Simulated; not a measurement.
# C2H8OSi: the cost of one run

The runs use an electronic-structure code, Gaussian basis; PBE0-D4, def2-SVP first, then def2-TZVP.

114 further runs of the same task are left out: 114 set aside as unsound or not needed.

## 1. The system as given

The guess: 12 atoms, charge 0, spin multiplicity 1.

Atoms are counted from 1 here; the program's logs count them from 0.

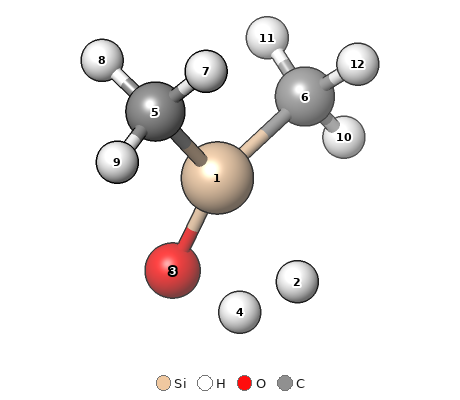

Start geometry, drawn with silicon light orange, hydrogen white, oxygen red, carbon grey; atoms are numbered from 1 in the order of the file.

As a file:

```xyz
12
C2H8OSi
Si   -0.1623   -0.4660   -0.0760
H     0.8006   -0.9122   -1.7687
O    -0.6616   -1.9284   -0.3237
H     0.1351   -1.7872   -1.3850
C     1.1715   -0.0618    1.2029
C    -1.2354    1.0445   -0.4575
H     1.7043    0.8549    0.9684
H     0.7427    0.0537    2.1958
H     1.8995   -0.8657    1.2577
H    -1.9435    0.8166   -1.2490
H    -1.8094    1.3559    0.4126
H    -0.6414    1.8957   -0.7776
```

Distances that are to change: H2–H4 1.16 Å, Si1–H2 2.00 Å, O3–H4 1.33 Å.

## 2. Constrained relaxation of the guess

hold/in.yaml reads:

```yaml
crystal:
  periodic: [false, false, false]
  atoms:
    - {symbol: Si, position_ang: [-0.162300, -0.466000, -0.076000]}
    - {symbol: H, position_ang: [0.800600, -0.912200, -1.768700]}
    - {symbol: O, position_ang: [-0.661600, -1.928400, -0.323700]}
    - {symbol: H, position_ang: [0.135100, -1.787200, -1.385000]}
    - {symbol: C, position_ang: [1.171500, -0.061800, 1.202900]}
    - {symbol: C, position_ang: [-1.235400, 1.044500, -0.457500]}
    - {symbol: H, position_ang: [1.704300, 0.854900, 0.968400]}
    - {symbol: H, position_ang: [0.742700, 0.053700, 2.195800]}
    - {symbol: H, position_ang: [1.899500, -0.865700, 1.257700]}
    - {symbol: H, position_ang: [-1.943500, 0.816600, -1.249000]}
    - {symbol: H, position_ang: [-1.809400, 1.355900, 0.412600]}
    - {symbol: H, position_ang: [-0.641400, 1.895700, -0.777600]}
basis:
  gaussian: {orbitals: def2-SVP}
hamiltonian: {xc: pbe0, dispersion: d4}
relax: {f_tol: 0.04, max_steps: 150, escape_saddle: false, constraints: [{distance: [1, 3]}, {distance: [0, 1]}, {distance: [2, 3]}]}
```

Started as:

```console
$ dft run in.yaml --threads 4 --pin off --events-out ev --progress --plain --max-ram 9574MiB
```

**Question.** How long does this run take on 4 threads of Arm Neoverse V1, shared host?

About 6.5 s.
